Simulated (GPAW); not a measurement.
**Property calculation, with input and output: PO2 (charge +1)**

- system: PO2, charge +1
- method: BLYP/real-space grid, RKS, scalar-relativistic datasets (GPAW 26.7.0)

Some settings of this run were made unusual or wrong on purpose. The geometry comes from this level: GFN2-xTB.

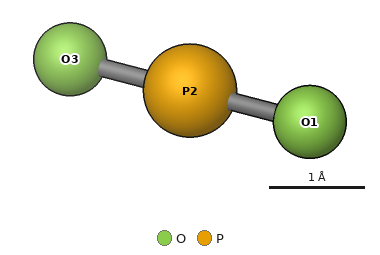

The structure as given in the input (ball-and-stick view, seen at a tilt; atoms are numbered from 1 in the order of the input). Bond lengths as drawn: O–P 1.41 Å.

## Outcome

| quantity | value |
| --- | --- |
| outcome | converged |
| energy relative to the program's reference atoms | −7.0570 eV |
| largest force | 5.517 eV/Å |
| HOMO | −18.45 eV |
| LUMO | −14.17 eV |
| hardware | 1 thread of AMD EPYC (Zen 3), 189 GiB of memory available, shared host |
| wall time | 23 s |
| peak memory | 0.52 GiB |

## What went wrong

Some settings of this run were drawn to be unusual or wrong (conv set to {"energy": 0.5, "density": 0.5, "eigenstates": 1.0}). It converged; results that depend on the unusual settings are not reference values. Further notes kept with the run: datasets made with stock radii, not tested.

## The input (O2P_sp.py)
```python
from ase.io import read
from gpaw import GPAW, setup_paths
from gpaw.atom.configurations import parameters
from gpaw.atom.generator import Generator

# Set up the molecule
molecule = read("O2P.xyz")
molecule.center(vacuum=4.5)

# Generate the setups first
for symbol in ["O", "P"]:
    Generator(symbol, xcname="BLYP", scalarrel=True, nofiles=True, txt=None).run(**parameters[symbol])
setup_paths.insert(0, ".")

# GPAW settings
gpaw_calc = GPAW(mode="fd",
                 h=0.18,
                 xc="BLYP",
                 charge=1,
                 convergence={"energy": 0.5, "density": 0.5, "eigenstates": 1.0},
                 maxiter=92,
                 txt="-")
molecule.calc = gpaw_calc

energy = molecule.get_potential_energy()
print(f"Energy: {energy:.5f} eV")
forces = molecule.get_forces()
print("Forces (eV/Ang)")
for symbol, f in zip(molecule.symbols, forces):
    print(f'{symbol:2} {f[0]:9.4f} {f[1]:9.4f} {f[2]:9.4f}')
homo, lumo = gpaw_calc.get_homo_lumo()
print(f"HOMO: {homo:.3f} eV")
print(f"LUMO: {lumo:.3f} eV")
print(f"Gap                     {lumo - homo:.3f} eV")
```

## File O2P.xyz
```
3

O      0.792290     1.025900     0.548180
P      0.000230    -0.000210     0.000340
O     -0.792520    -1.025690    -0.548520
```

Launch command:
```bash
python3 O2P_sp.py
```

## Output
```
__  _  _
 | _ |_)|_||  |
 |__||  | ||/\| - 26.7.0

units:  Angstrom and eV
cores:  1
OpenMP: False

Versions:
  Python: 3.12.14
  ASE:    3.29.0
  Numpy:  2.5.5
  Scipy:  1.18.1
  Libxc:  7.0.0

Input parameters:
  mode=FD(),
  charge=1,
  convergence={'energy': 0.5, 'density': 0.5, 'eigenstates': 1.0},
  h=0.18,
  maxiter=92,
  xc=XC(name='BLYP')

Diagonalizing LCAO Hamiltonian
Converting LCAO to fd mode
        .-------------------------.
       /|                         |
      / |                         |
     /  |                         |
    /   |                         |
   /    |                         |
  /     |                         |
 *      |                         |
 |      |           O             |
 |      |         P               |
 |      |                         |
 |      |      O                  |
 |      .-------------------------.
 |     /                         /
 |    /                         /
 |   /                         /
 |  /                         /
 | /                         /
 |/                         /
 *-------------------------*

Atoms  # Å, Bohr magnetons
|   | symbol |        x |        y |        z |    initial magnetic moments |
|---|--------|----------|----------|----------|-----------------------------|
| 0 |      O | 6.084810 | 6.551590 | 5.596700 | ( 0.0000,  0.0000,  0.0000) |
| 1 |      P | 5.292750 | 5.525480 | 5.048860 | ( 0.0000,  0.0000,  0.0000) |
| 2 |      O | 4.500000 | 4.500000 | 4.500000 | ( 0.0000,  0.0000,  0.0000) |

Unit cell  # Å
| periodic |         x |         y |         z |   lengths |    angles |
|----------|-----------|-----------|-----------|-----------|-----------|
|       no | 10.584810 |  0.000000 |  0.000000 | 10.584810 | 90.000000 |
|       no |  0.000000 | 11.051590 |  0.000000 | 11.051590 | 90.000000 |
|       no |  0.000000 |  0.000000 | 10.096700 | 10.096700 | 90.000000 |

Number of symmetries: 1
Symmetry operations  # r_c * U_cc + t_c -> r_c
|   | kind |            matrix            |
|---|------|------------------------------|
| 0 |  E   |  1, 0, 0,  0, 1, 0,  0, 0, 1 |

BZ-sampling:
  Number of BZ points: 1
  Number of IBZ points: 1

  Monkhorst-Pack size: [1, 1, 1]
  Monkhorst-Pack shift: [0, 0, 0]

K-points  # in reciprocal-cell coordinates
|   |                                coordinates |     weight |
|---|--------------------------------------------|------------|
| 0 | (  0.00000000,   0.00000000,   0.00000000) | 1.00000000 |

Uniform wave function grid shape: (np.int64(59), np.int64(59), np.int64(55))
Spin-components: 1 (collinear spins)
Bands:           12
Projectors:      15
Spin-degeneracy: 2
Datatype:        float64

  Storage: CPU
  Wave functions: 18_379_680 bytes (18_379_680 per core)

Parallelization:
  kpt:    1
  domain: 1
  band:   1

Density:
  Valence electrons: 17.0
  Components: 1
  Grid points: [60 60 56]
  Charge: 1.0  # |e|

Potential:
  Grid points: [60 60 56]

species:
  O:
    name:    Oxygen
    Z:       8.0
    valence: 6
    core:    2
    charge:  0.0  # [|e|]
    file:    O.BLYP
    compensation charges:
      type: gauss
      rc: 0.21  # [Å]
      lmax: 2
    cutoffs:
      filter: 1.17  # [Å]
      core: 0.83  # [Å]
    projectors
    | kind |    occ | energy [eV] | rcut [Å] |
    |------|--------|-------------|----------|
    |   2s |  2.000 |     -23.831 |    0.688 |
    |   2p |  4.000 |      -9.023 |    0.598 |
    |    s |        |       3.380 |    0.688 |
    |    p |        |      18.189 |    0.598 |
    |    d |        |       0.000 |    0.619 |

    Using partial waves for O as LCAO basis

  P:
    name:    Phosphorus
    Z:       15.0
    valence: 5
    core:    10
    charge:  0.0  # [|e|]
    file:    P.BLYP
    compensation charges:
      type: gauss
      rc: 0.30  # [Å]
      lmax: 2
    cutoffs:
      filter: 1.69  # [Å]
      core: 1.81  # [Å]
    projectors
    | kind |    occ | energy [eV] | rcut [Å] |
    |------|--------|-------------|----------|
    |   3s |  2.000 |     -13.831 |    0.953 |
    |   3p |  3.000 |      -5.357 |    0.953 |
    |    s |        |      13.380 |    0.953 |
    |    p |        |      21.855 |    0.953 |
    |    d |        |       0.000 |    0.953 |

    Using partial waves for P as LCAO basis

Reference energy: -13393.639238  # eV

eigensolver:
  PPCG
  Converge bands: occupied
  niter=2

density mixing:
  MSR1-Mixer
  Pratt-step length: 0.05
  Maximum mixing coefficient: 0.75
  Old densities: 10
  SVD Regularization: 0.005
  Good broyden scale: 1.0
  Trust region scale: 1.0
  Backstep threshold: 4.0
  History deletion threshold: 6.0
  Fourier metric: weight=20.0, sigma=0.015

occupation numbers:
  # Zero width

FastPoissonSolver using
    Stencil: 6*3+1=19 point O(h^6) finite-difference Laplacian
    FFT axes: []
    FST axes: [np.int64(2), np.int64(0), np.int64(1)]

xc functional:
  name: BLYP with 2 nearest neighbor stencil
interpolation: tri-quintic # 5. degree polynomial

Initialization done in: 7.435 s

convergence criteria:
- Maximum [total energy] change in last 3 cyles: 0.5 eV / valence electron
- Maximum integral of absolute [dens]ity change: 0.5 electrons / valence electron
- Maximum integral of absolute [eigenst]ate change: 1 eV^2 / valence electron
maximum number of iterations: 92

SCF iterations
|iter     |     time |      energy | eigst |  dens |
|---------|----------|-------------|-------|-------|
|iter:   1| 00:00:09 |  -17.404062 | +1.25 |       |
|iter:   2| 00:00:13 |  -14.412869 | +0.44 | -0.48c|
|iter:   3| 00:00:16 |   -7.234010 | +0.81 | -0.55c|
|iter:   4| 00:00:19 |   -7.056971c| -0.15c| -1.26c|

Converged in 4 steps
SCF loop duration: 11.339 s (2.835 s/step)
Energy contributions relative to reference atoms: (reference = -13393.639238)

Energy contributions:
  Kinetic:          17.948152
  Coulomb:         -19.990689
  Zero:              3.382665
  External:          0.000000
  Xc:               -8.397100
  Entropy:           0.000000
  Spinorbit:         0.000000
  ----------------------------
  Free energy:      -7.056971
  Extrapolated:     -7.056971

dipole moment: (5.292792, 5.525296, 5.048975)  # |e|*Ang

Fermi level: -16.307
Eigenvalues  # (at kpt = [0.000, 0.000, 0.000])
| band index |      eig [eV] | occ [0-2] |
|------------|---------------|-----------|
|          0 |       -36.846 |     2.000 |
|          1 |       -35.617 |     2.000 |
|          2 |       -22.348 |     2.000 |
|          3 |       -20.104 |     2.000 |
|          4 |       -20.031 |     2.000 |
|          5 |       -20.028 |     2.000 |
|          6 |       -18.450 |     2.000 |
|          7 |       -18.446 |     2.000 |
|          8 |       -14.169 |     0.000 |
|          9 |       -10.896 |     0.000 |
|         10 |       -10.894 |     0.000 |
|         11 |        -3.846 |     0.000 |

Gap: 4.277 eV
Transition (v -> c):
  (s=0, k=0, n=7, [0.00, 0.00, 0.00]) -> (s=0, k=0, n=8, [0.00, 0.00, 0.00])
No difference between direct/indirect transitions
vacuum-level: 0.000  # V
Energy: -7.05697 eV

Forces  # eV/Ang
|        x |        y |        z |
|----------|----------|----------|
|  3.11080 |  4.02009 |  2.14435 |  # O    0
| -0.01712 | -0.02532 | -0.01050 |  # P    1
| -3.09182 | -3.99301 | -2.13235 |  # O    2

Force computation time: 0.133  # s
Forces (eV/Ang)
O     3.1108    4.0201    2.1444
P    -0.0171   -0.0253   -0.0105
O    -3.0918   -3.9930   -2.1323
HOMO: -18.446 eV
LUMO: -14.169 eV
Gap                     4.277 eV
```
